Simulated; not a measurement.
# B vacancy in BAs: how the atoms around it move

A B vacancy in BAs, a crystal with space group F4̄3m: charge state −1, in a supercell of 53 atoms. The atoms were relaxed with r²SCAN.

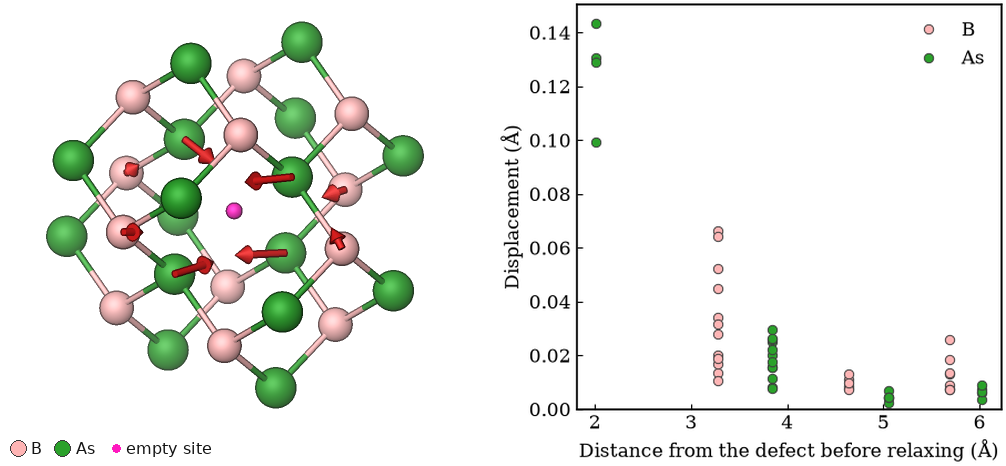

Left: the surroundings of the defect before relaxing, with arrows 10 times as long as the displacements. Right: how far each atom moves.

The nearest neighbours of the empty site are four As. Their distance from it shrinks from 2.01 to 1.90 Å on average. The largest displacement is 0.14 Å; beyond 4.9 Å, half the shortest distance between a defect and its periodic image, no atom moves by more than 0.03 Å.

Measured cost: 6.1 min on 4 threads of Arm Neoverse V2, shared host (relaxation of atoms, r2SCAN, B26As27, 53 atoms, charge -1, k-mesh 2×2×2, cutoff 500 eV).
